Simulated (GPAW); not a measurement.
# BN in line between two Ti chains: current against bias, fitted and tested on a withheld row

System: BN in line between two Ti chains, 14 Ti, 1 B and 1 N in the cell. Cell as run: a = 9.000, b = 9.000, c = 34.735 Å, angles 90.0, 90.0, 90.0°, 16 atoms. From the study “BN in line between two Ti chains: transmission at several levels”.

Method: GPAW LCAO, PAW setups; Landauer transmission from Green's functions with principal layers (ASE), zero bias; GPAW LCAO, PAW setups; Landauer transmission from Green's functions with principal layers (ASE), zero bias (GPAW 26.7.0). Settings shared by all rows: DZP basis, PBE, grid spacing 0.18 Å, smearing width 0.1 eV, energies (-3, 3, 0.075) eV, broadening 0.0001 eV, 1×1×3 SCF mesh, 10 k-points along the leads, period 11.5 Å, temperature 300 K. The geometry was built from estimated bond lengths and not relaxed, so the numbers describe this model structure. The run had no spin polarisation, so a magnetic state, which chains and small molecules with open shells often have, wasn't tested. The currents use the zero-bias T(E) throughout, which holds only while the bias is small against the distance to the nearest feature.

Current through one cell, from the zero-bias transmission. not self-consistent under bias; the bias window is split evenly.

The table, with one value held back:

| bias (V) | current (μA) |
| --- | --- |
| 0.1 | 11.7 |
| 0.2 | 23.3 |
| 0.5 | ? |
| 1 | 109.1 |
| 1.5 | 156.4 |
| 2 | 183.2 |

Q: Choose a law, fit it, and give the withheld current (bias = 0.5 V).

**Law.** With a transmission fixed at zero bias and a window split evenly, the current is odd in the bias: the first term is the conductance and the next ones follow the change of the transmission across the window. In symbols, I = c1 V + c3 V³ + c5 V⁵, with current in μA.

**Fit.** Least squares on 5 rows gives c1 = 112.066, c3 = -1.5335 and c5 = -0.89426.

| bias (V) | computed | fit | computed − fit |
| --- | --- | --- | --- |
| 0.1 | 11.7 | 11.21 | 0.49 |
| 0.2 | 23.3 | 22.40 | 0.90 |
| 1 | 109.1 | 109.64 | -0.54 |
| 1.5 | 156.4 | 156.13 | 0.27 |
| 2 | 183.2 | 183.25 | -0.05 |

In this fit the linear term is a conductance of 1.45 G₀ (G₀ = 77.48 μS).

**Prediction.** At bias = 0.5 V the law predicts 55.81 μA. The computed value is 57.2 μA, 1.39 above the prediction (2.5 % of it). The row lies between fitted rows, so this is an interpolation. The miss is 2.6 times the rms residual of the fit, 0.53.

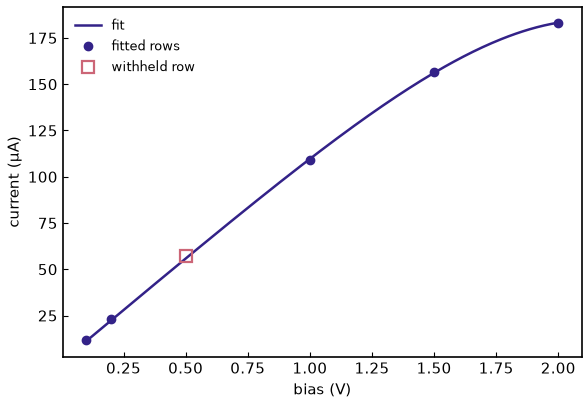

The rows, the fitted law and the withheld row.

Run time: 10 min on 1 thread of Arm Neoverse N1, shared host (GPAW, transmission, PBE, LCAO, Ti14BN, 16 atoms, k-mesh 1×1×3, basis dzp, transverse mesh 1×1).

[Hosts, paths, dates, database ids (printed as entryN), source tags and the programs' standing remarks are cut or masked in the printed files.]
